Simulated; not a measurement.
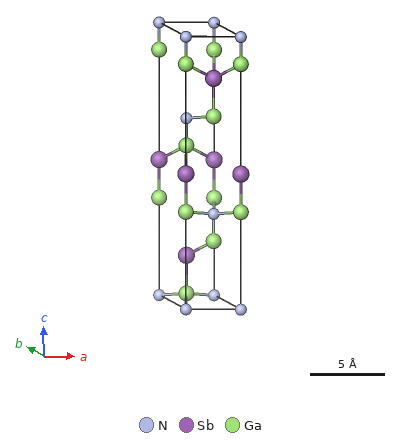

Fig. 1: The input geometry (ball-and-stick view of the cell 3 times as large as that of the calculation, set on its symmetry axes, seen at an oblique angle). An atom can appear more than once, as a periodic image. Near neighbours in the periodic cell (some may lie outside the picture): N has 4 Ga at 1.93 to 2.20 Å; Sb has 4 Ga at 2.54 to 2.70 Å; Ga has 3 N at 2.20 Å and 1 Sb at 2.70 Å; Ga has 1 N at 1.93 Å and 3 Sb at 2.54 Å.

Molecular dynamics, with input and output: Ga2SbN (part 1 of 2)

Ga2SbN (R3m, 4 atoms in the cell), computed with DFT, r2SCAN, plane waves, PAW, no spin polarisation.

The structure was built on a prototype by a generator; it need not be a known phase. The geometry comes from this level: r2SCAN. It belongs to a series of runs on one base structure; here: nve at 2200 K.

## The input
```yaml
crystal:
  lattice:
    - [1.8618282558, 1.0749270447, 6.4465825626]
    - [-1.8618282558, 1.0749270447, 6.4465825626]
    - [0.0, -2.1498540894, 6.4465825625]
  atoms:
    - { symbol: "N", position: [0.0012379443, 0.0012379443, 0.0012379443] }
    - { symbol: Sb, position: [0.5041039006, 0.5041039006, 0.5041039006] }
    - { symbol: Ga, position: [0.6436571886, 0.6436571886, 0.6436571886] }
    - { symbol: Ga, position: [0.1010009665, 0.1010009665, 0.1010009665] }
kpoints:
  mp_grid: { grid: [4, 4, 4] }
hamiltonian:
  xc: r2scan
scf:
  occupations: { method: fermi_dirac, width: 0.19 }
md:
  ensemble: nve
  temperature: 2200
  timestep: 2.0
  n_steps: 20
  initial_velocities: maxwell_boltzmann
  seed: 9300
```

Machine: 4 threads of Arm Neoverse V1, 112 GiB of memory available, shared host.

Run as:
```bash
dft run input.yaml --threads 4 --pin off --max-ram 3686MiB --backend cpu --events-out ev --progress --plain --runs-dir out
```

## Log
```
Warning: md: disabling space-group detection — thermal motion breaks the input geometry's symmetry, so no spatial operation reduces the k-mesh or symmetrises the density; time reversal is kept, so that k and −k are solved as one point where they differ and the mesh holds both, and exact exchange and, on two spinor components, a DFT+U term hold to it where the run has them: on two components no moment then forms, and a state that bears one, which a typed moment (crystal.atoms[].spin; refused beside efield: under a hybrid functional) reaches, can lie lower, under hf by electronvolts; crystal.symmetry.detect: false (a key that needs symmetry detection or time reversal refuses this as the deck is read) with time_reversal: false beside it drops time reversal too
basis.fft_grid_basis auto: the FFT boxes are laid along the combinations [[1, 0, -1], [0, 1, -1], [0, 0, 1]] of the cell's own vectors, 3.724, 3.724 and 6.796 Å long. The dense box has 30×30×50 points. Along the cell's own vectors, as sized, it would have 50×50×50, 2.78 times as many. Of the 6 symmetry operations that the crystal satisfies within crystal.symmetry.tolerance (time reversal apart; of a slab, those that keep its plane) the dense box along the cell's own vectors carries 6, and the one as laid loses 4 of those. basis.fft_grid_basis: typed keeps the cell's own vectors: state it where this run's energies or levels are differenced outside the engine with another run's, or held beside a run that keeps those vectors.
band count auto-derived: 29 (N_el = 46.0; filled up to band 23; 28 by the electrons, moments and atoms)
Engine: dft, aarch64-unknown-linux-gnu
Pseudopotentials: kind: paw
Pseudopotential: N, paw, valence charge 5, recommended cutoff 500 eV (meta_gga), N.paw
Pseudopotential: Sb, paw, valence charge 15, recommended cutoff 500 eV (meta_gga), Sb.paw
Pseudopotential: Ga, paw, valence charge 13, recommended cutoff 500 eV (meta_gga), Ga.paw
Functional definition: r2SCAN
  parameter k0 = 0.174
  parameter k1 = 0.065
  parameter a1 = 4.9479
  exchange = r2scan_x(k0 = k0, k1 = k1, a1 = a1)
  correlation = r2scan_c
Crystal: 4 atoms, lattice volume = 77.410 Å³
Basis set: ecut = 500 eV, 1967 PW (Γ), FFT grids on a1−a3, a2−a3, a3, exchange–correlation on 120×120×200 points (64 copies of the dense FFT grid, shifted against one another)
Bands: 29, of which v1, the nominal top of the filled ones, is band 23 counted from 1 (22 counted from 0)
Symmetry: 1 space group operations
k-points: 36 of 64 (time reversal used)
Non-local potential: N, projectors of the file, l = 0: 2, l = 1: 2, l = 2: 1
Non-local potential: Sb, projectors of the file, l = 0: 2, l = 1: 2, l = 2: 2, l = 3: 2
Non-local potential: Ga, projectors of the file, l = 0: 2, l = 1: 2, l = 2: 3, l = 3: 1
PAW form: soft (Blöchl's): semilocal exchange-correlation on the pseudo side does not see the compensation charge
PAW frozen core: N, regenerated for the run's functional (the file was generated under x = pbe(κ = 0.804, μ = 0.2195149727645171), c = pbe(β = 0.06672455060314922))
PAW frozen core: Sb, regenerated for the run's functional (the file was generated under x = pbe(κ = 0.804, μ = 0.2195149727645171), c = pbe(β = 0.06672455060314922))
PAW frozen core: Ga, regenerated for the run's functional (the file was generated under x = pbe(κ = 0.804, μ = 0.2195149727645171), c = pbe(β = 0.06672455060314922))
PAW one-centre angular grid: N, 302 points (default); XC on 160 Gauss nodes
PAW one-centre angular grid: Sb, 590 points (default); XC on 160 Gauss nodes
PAW one-centre angular grid: Ga, 590 points (default); XC on 160 Gauss nodes
Initial density: superposition of atomic densities (neutral atoms: chi_scale 0, normalization atom), corrected by the library's trained network
Initial wavefunctions: pseudopotential atomic-orbital guess
Functional: x = r2scan, c = r2scan; τ floored in thin density (d = 2e-4 eV/Å³)
SCF iter   1: F=—  HF=-14463.792904 eV  |F-HF|=—  |Δ(HF+E_count)|=         —  Δρ=9.49e-3  dr2=3.35e-2  dr2_τ=3.50e-2  ethr=1.77e-3  ⟨swp⟩=5.9  Hψ=4761  notcnv=0
preconditioner: auto → LDOS  [metal: Δε(μ)=0.259 eV  Ē_g=15.811 eV  σ=0.190 eV  W_gap=0.33  n_scr=22 (ndim 8)  ℏωp=25.3 eV  f_vac=0.025  D(μ)=1.27/eV (n_scr^D=2)  β→1.0]
SCF iter   2: F=—  HF=-14463.853462 eV  |F-HF|=—  |Δ(HF+E_count)|=   6.06e-2  Δρ=7.21e-3  dr2=3.07e-2  dr2_τ=9.87e-4  ethr=7.28e-5  ⟨swp⟩=2.0  Hψ=2376  notcnv=0
SCF iter   3: F=—  HF=-14463.825530 eV  |F-HF|=—  |Δ(HF+E_count)|=   2.79e-2  Δρ=1.49e-3  dr2=1.03e-3  dr2_τ=9.60e-6  ethr=6.67e-5  ⟨swp⟩=2.0  Hψ=1895  notcnv=0
SCF iter   4: F=—  HF=-14463.824954 eV  |F-HF|=—  |Δ(HF+E_count)|=   5.76e-4  Δρ=3.79e-4  dr2=1.36e-4  dr2_τ=1.91e-5  ethr=2.24e-6  ⟨swp⟩=2.0  Hψ=1703  notcnv=0
SCF iter   5: F=—  HF=-14463.824914 eV  |F-HF|=—  |Δ(HF+E_count)|=   3.97e-5  Δρ=9.09e-5  dr2=8.64e-6  dr2_τ=2.60e-7  ethr=2.95e-7  ⟨swp⟩=2.0  Hψ=1878  notcnv=0
SCF iter   6: F=—  HF=-14463.824908 eV  |F-HF|=—  |Δ(HF+E_count)|=   6.04e-6  Δρ=4.65e-5  dr2=1.17e-6  dr2_τ=1.02e-7  ethr=1.88e-8  ⟨swp⟩=2.0  Hψ=1884  notcnv=0
SCF iter   7: F=—  HF=-14463.824913 eV  |F-HF|=—  |Δ(HF+E_count)|=   5.33e-6  Δρ=1.41e-5  dr2=1.89e-7  dr2_τ=4.38e-9  ethr=2.55e-9  ⟨swp⟩=2.0  Hψ=1698  notcnv=0
SCF iter   8: F=—  HF=-14463.824913 eV  |F-HF|=—  |Δ(HF+E_count)|=   6.41e-9  Δρ=4.02e-6  dr2=9.65e-9  dr2_τ=3.48e-10  ethr=4.12e-10  ⟨swp⟩=2.0  Hψ=1875  notcnv=0
SCF iter   9: F=-14463.824913 eV  HF=-14463.824913 eV  |F-HF|=4.40e-10  |Δ(HF+E_count)|=   2.56e-9  Δρ=8.94e-7  dr2=4.55e-10  dr2_τ=2.06e-11  ethr=8.70e-12  ⟨swp⟩=5.0  Hψ=3877  notcnv=0
SCF 1 converged in 9 iterations: F = -14463.824913 eV  dr2 = 4.55e-10
  greatest PAW one-centre occupation: 0.995 electrons in one spin orbital (limit 2), on the Ga atom at site 2 (counted from 0), in its partial waves of l = 2
md step     0: t =     0.00 fs  T =  2200.0 K  F+E_penalty+E_count = -14463.82491331 eV  E_kin = 0.853116 eV  conserved = -14462.97179731 eV  (9 SCF iters)
Initial density: handed on by an earlier stage of this run
Initial wavefunctions: those handed on with the density
iter 1 solved again at ethr=9.45e-6 eV; its pass at ethr=3.10e-3 eV (dr2=4.35e-3 eV) is discarded
SCF iter   1: F=—  HF=-14463.807540 eV  |F-HF|=—  |Δ(HF+E_count)|=         —  Δρ=3.10e-3  dr2=4.30e-3  dr2_τ=2.04e-2  ethr=9.45e-6  ⟨swp⟩=1.5  Hψ=5831  notcnv=0
preconditioner: auto → LDOS  [metal: Δε(μ)=0.194 eV  Ē_g=15.668 eV  σ=0.190 eV  W_gap=0.25  n_scr=22 (ndim 8)  ℏωp=25.3 eV  f_vac=0.027  D(μ)=1.18/eV (n_scr^D=2)  β→1.0]
SCF iter   2: F=—  HF=-14463.817038 eV  |F-HF|=—  |Δ(HF+E_count)|=   9.50e-3  Δρ=1.53e-3  dr2=2.60e-3  dr2_τ=9.09e-5  ethr=9.34e-6  ⟨swp⟩=2.0  Hψ=1739  notcnv=0
SCF iter   3: F=—  HF=-14463.816295 eV  |F-HF|=—  |Δ(HF+E_count)|=   7.42e-4  Δρ=3.74e-4  dr2=1.01e-4  dr2_τ=1.49e-6  ethr=5.66e-6  ⟨swp⟩=2.0  Hψ=1648  notcnv=0
SCF iter   4: F=—  HF=-14463.816317 eV  |F-HF|=—  |Δ(HF+E_count)|=   2.19e-5  Δρ=1.52e-4  dr2=2.58e-5  dr2_τ=1.13e-6  ethr=2.19e-7  ⟨swp⟩=2.0  Hψ=1879  notcnv=0
SCF iter   5: F=—  HF=-14463.816309 eV  |F-HF|=—  |Δ(HF+E_count)|=   7.92e-6  Δρ=3.21e-5  dr2=9.55e-7  dr2_τ=4.28e-8  ethr=5.62e-8  ⟨swp⟩=2.0  Hψ=1878  notcnv=0
SCF iter   6: F=—  HF=-14463.816311 eV  |F-HF|=—  |Δ(HF+E_count)|=   1.51e-6  Δρ=1.17e-5  dr2=9.12e-8  dr2_τ=2.86e-9  ethr=2.08e-9  ⟨swp⟩=2.0  Hψ=1888  notcnv=0
SCF iter   7: F=—  HF=-14463.816311 eV  |F-HF|=—  |Δ(HF+E_count)|=   1.28e-8  Δρ=3.56e-6  dr2=7.12e-9  dr2_τ=2.29e-10  ethr=1.98e-10  ⟨swp⟩=2.0  Hψ=1704  notcnv=0
SCF iter   8: F=-14463.816311 eV  HF=-14463.816311 eV  |F-HF|=6.95e-10  |Δ(HF+E_count)|=   6.13e-9  Δρ=1.09e-6  dr2=8.46e-10  dr2_τ=3.12e-11  ethr=8.70e-12  ⟨swp⟩=4.9  Hψ=3666  notcnv=0
SCF 2 converged in 8 iterations: F = -14463.816311 eV  dr2 = 8.46e-10
md step     1: t =     2.00 fs  T =  2178.1 K  F+E_penalty+E_count = -14463.81631071 eV  E_kin = 0.844611 eV  conserved = -14462.97169985 eV  (8 SCF iters)
[... from here on the SCF iterations and repeated set-up lines of each step are left out, up to the last step ...]
SCF 3 converged in 8 iterations: F = -14463.796431 eV  dr2 = 8.35e-10
md step     2: t =     4.00 fs  T =  2127.2 K  F+E_penalty+E_count = -14463.79643137 eV  E_kin = 0.824870 eV  conserved = -14462.97156146 eV  (8 SCF iters)
SCF 4 converged in 8 iterations: F = -14463.767284 eV  dr2 = 8.19e-10
md step     3: t =     6.00 fs  T =  2052.4 K  F+E_penalty+E_count = -14463.76728407 eV  E_kin = 0.795894 eV  conserved = -14462.97139036 eV  (8 SCF iters)
SCF 5 converged in 8 iterations: F = -14463.731430 eV  dr2 = 6.85e-10
md step     4: t =     8.00 fs  T =  1960.5 K  F+E_penalty+E_count = -14463.73142984 eV  E_kin = 0.760224 eV  conserved = -14462.97120562 eV  (8 SCF iters)
SCF 6 converged in 5 iterations: F = -14463.691674 eV  dr2 = 6.30e-10
md step     5: t =    10.00 fs  T =  1858.4 K  F+E_penalty+E_count = -14463.69167351 eV  E_kin = 0.720641 eV  conserved = -14462.97103272 eV  (5 SCF iters)
SCF 7 converged in 4 iterations: F = -14463.650656 eV  dr2 = 2.31e-10
md step     6: t =    12.00 fs  T =  1753.0 K  F+E_penalty+E_count = -14463.65065645 eV  E_kin = 0.679759 eV  conserved = -14462.97089744 eV  (4 SCF iters)
SCF 8 converged in 3 iterations: F = -14463.610454 eV  dr2 = 1.13e-9
md step     7: t =    14.00 fs  T =  1649.5 K  F+E_penalty+E_count = -14463.61045418 eV  E_kin = 0.639638 eV  conserved = -14462.97081623 eV  (3 SCF iters)
SCF 9 converged in 3 iterations: F = -14463.572320 eV  dr2 = 5.61e-10
md step     8: t =    16.00 fs  T =  1551.2 K  F+E_penalty+E_count = -14463.57231987 eV  E_kin = 0.601530 eV  conserved = -14462.97078979 eV  (3 SCF iters)
SCF 10 converged in 4 iterations: F = -14463.536670 eV  dr2 = 1.24e-9
md step     9: t =    18.00 fs  T =  1459.2 K  F+E_penalty+E_count = -14463.53666988 eV  E_kin = 0.565867 eV  conserved = -14462.97080272 eV  (4 SCF iters)
SCF 11 converged in 8 iterations: F = -14463.503315 eV  dr2 = 4.19e-10
md step    10: t =    20.00 fs  T =  1373.2 K  F+E_penalty+E_count = -14463.50331455 eV  E_kin = 0.532484 eV  conserved = -14462.97083006 eV  (8 SCF iters)
SCF 12 converged in 4 iterations: F = -14463.471836 eV  dr2 = 1.19e-9
md step    11: t =    22.00 fs  T =  1291.9 K  F+E_penalty+E_count = -14463.47183567 eV  E_kin = 0.500989 eV  conserved = -14462.97084638 eV  (4 SCF iters)
SCF 13 converged in 3 iterations: F = -14463.441965 eV  dr2 = 4.45e-10
md step    12: t =    24.00 fs  T =  1214.9 K  F+E_penalty+E_count = -14463.44196529 eV  E_kin = 0.471129 eV  conserved = -14462.97083590 eV  (3 SCF iters)
SCF 14 converged in 3 iterations: F = -14463.413838 eV  dr2 = 1.61e-9
md step    13: t =    26.00 fs  T =  1142.5 K  F+E_penalty+E_count = -14463.41383836 eV  E_kin = 0.443043 eV  conserved = -14462.97079509 eV  (3 SCF iters)
SCF 15 converged in 3 iterations: F = -14463.388062 eV  dr2 = 5.48e-10
md step    14: t =    28.00 fs  T =  1076.2 K  F+E_penalty+E_count = -14463.38806174 eV  E_kin = 0.417332 eV  conserved = -14462.97073019 eV  (3 SCF iters)
SCF 16 converged in 3 iterations: F = -14463.365615 eV  dr2 = 2.39e-9
md step    15: t =    30.00 fs  T =  1018.5 K  F+E_penalty+E_count = -14463.36561479 eV  E_kin = 0.394959 eV  conserved = -14462.97065532 eV  (3 SCF iters)
SCF 17 converged in 3 iterations: F = -14463.347640 eV  dr2 = 1.60e-9
md step    16: t =    32.00 fs  T =   972.3 K  F+E_penalty+E_count = -14463.34764039 eV  E_kin = 0.377054 eV  conserved = -14462.97058607 eV  (3 SCF iters)
SCF 18 converged in 3 iterations: F = -14463.335203 eV  dr2 = 1.62e-9
md step    17: t =    34.00 fs  T =   940.4 K  F+E_penalty+E_count = -14463.33520346 eV  E_kin = 0.364667 eV  conserved = -14462.97053642 eV  (3 SCF iters)
SCF 19 converged in 3 iterations: F = -14463.329076 eV  dr2 = 1.24e-9
md step    18: t =    36.00 fs  T =   924.6 K  F+E_penalty+E_count = -14463.32907552 eV  E_kin = 0.358560 eV  conserved = -14462.97051527 eV  (3 SCF iters)
SCF 20 converged in 3 iterations: F = -14463.329586 eV  dr2 = 1.02e-9
md step    19: t =    38.00 fs  T =   925.9 K  F+E_penalty+E_count = -14463.32958600 eV  E_kin = 0.359059 eV  conserved = -14462.97052651 eV  (3 SCF iters)
iter 1 solved again at ethr=2.89e-6 eV; its pass at ethr=3.10e-3 eV (dr2=1.33e-3 eV) is discarded
SCF iter   1: F=—  HF=-14463.333143 eV  |F-HF|=—  |Δ(HF+E_count)|=         —  Δρ=1.68e-3  dr2=1.41e-3  dr2_τ=3.49e-3  ethr=2.89e-6  ⟨swp⟩=2.0  Hψ=5786  notcnv=0
preconditioner: auto → LDOS  [metal: Δε(μ)=0.118 eV  Ē_g=15.671 eV  σ=0.190 eV  W_gap=0.15  n_scr=22 (ndim 8)  ℏωp=25.3 eV  f_vac=0.013  D(μ)=0.95/eV (n_scr^D=2)  β→1.0]
SCF iter   2: F=—  HF=-14463.336853 eV  |F-HF|=—  |Δ(HF+E_count)|=   3.71e-3  Δρ=1.01e-3  dr2=1.08e-3  dr2_τ=5.58e-5  ethr=2.89e-6  ⟨swp⟩=2.1  Hψ=1730  notcnv=0
SCF iter   3: F=—  HF=-14463.336542 eV  |F-HF|=—  |Δ(HF+E_count)|=   3.12e-4  Δρ=2.64e-4  dr2=5.52e-5  dr2_τ=3.86e-7  ethr=2.35e-6  ⟨swp⟩=2.0  Hψ=1624  notcnv=0
SCF iter   4: F=—  HF=-14463.336550 eV  |F-HF|=—  |Δ(HF+E_count)|=   8.67e-6  Δρ=1.47e-4  dr2=1.90e-5  dr2_τ=2.87e-6  ethr=1.20e-7  ⟨swp⟩=2.0  Hψ=1696  notcnv=0
SCF iter   5: F=—  HF=-14463.336547 eV  |F-HF|=—  |Δ(HF+E_count)|=   2.95e-6  Δρ=2.54e-5  dr2=7.07e-7  dr2_τ=1.53e-8  ethr=4.14e-8  ⟨swp⟩=2.0  Hψ=1675  notcnv=0
SCF iter   6: F=—  HF=-14463.336550 eV  |F-HF|=—  |Δ(HF+E_count)|=   2.14e-6  Δρ=8.54e-6  dr2=5.09e-8  dr2_τ=2.75e-9  ethr=1.54e-9  ⟨swp⟩=2.0  Hψ=1697  notcnv=0
SCF iter   7: F=—  HF=-14463.336549 eV  |F-HF|=—  |Δ(HF+E_count)|=   6.01e-9  Δρ=2.57e-6  dr2=6.67e-9  dr2_τ=8.27e-11  ethr=1.11e-10  ⟨swp⟩=2.0  Hψ=1695  notcnv=0
SCF iter   8: F=-14463.336549 eV  HF=-14463.336549 eV  |F-HF|=6.55e-11  |Δ(HF+E_count)|=   3.67e-9  Δρ=5.51e-7  dr2=2.48e-10  dr2_τ=1.08e-11  ethr=8.70e-12  ⟨swp⟩=4.8  Hψ=3591  notcnv=0
SCF 21 converged in 8 iterations: F = -14463.336549 eV  dr2 = 2.48e-10
md step    20: t =    40.00 fs  T =   943.8 K  F+E_penalty+E_count = -14463.33654950 eV  E_kin = 0.365980 eV  conserved = -14462.97056989 eV  (8 SCF iters)
iter 1 solved again at ethr=1.00e-12 eV; its pass at ethr=3.10e-3 eV (dr2=2.51e-10 eV) is discarded
SCF iter   1: F=—  HF=-14463.336549 eV  |F-HF|=—  |Δ(HF+E_count)|=         —  Δρ=5.51e-7  dr2=2.48e-10  dr2_τ=1.08e-11  ethr=1.00e-12  ⟨swp⟩=2.8  Hψ=4959  notcnv=0
preconditioner: auto → LDOS  [metal: Δε(μ)=0.115 eV  Ē_g=15.669 eV  σ=0.190 eV  W_gap=0.15  n_scr=22 (ndim 8)  ℏωp=25.3 eV  f_vac=0.013  D(μ)=0.94/eV (n_scr^D=2)  β→1.0]
SCF iter   2: F=-14463.336549 eV  HF=-14463.336550 eV  |F-HF|=2.62e-10  |Δ(HF+E_count)|=  1.60e-10  Δρ=4.44e-7  dr2=2.20e-10  dr2_τ=5.87e-12  ethr=1.00e-12  ⟨swp⟩=4.0  Hψ=3347  notcnv=0
SCF 22 converged in 2 iterations: F = -14463.336549 eV  dr2 = 2.20e-10
```

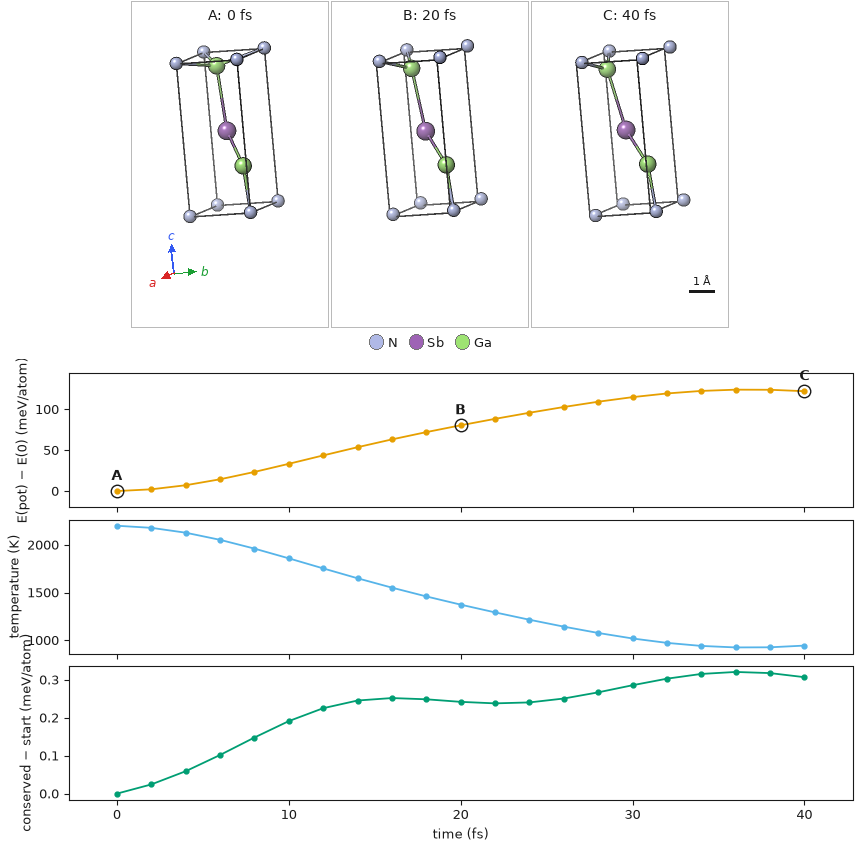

Fig. 2: Frames of the molecular dynamics (ball-and-stick, reduced simulation cell, seen slightly off an axis) above the curves, on which the letters mark them. The trajectory kept here has 21 frames over 40 fs. The temperature starts at 2200 K, ranges from 925 to 2200 K and averages 1075 K over the second half. The potential energy ends 122.1 meV/atom above its first value. The conserved quantity stays within 0.32 meV/atom. With the common drift removed, the root-mean-square displacement is 0.27 Å.

The r2SCAN dynamics run behind this (4 atoms in its input) took 80 s on 4 threads of Arm Neoverse V1. The machine was shared with other jobs. The program was a development build.
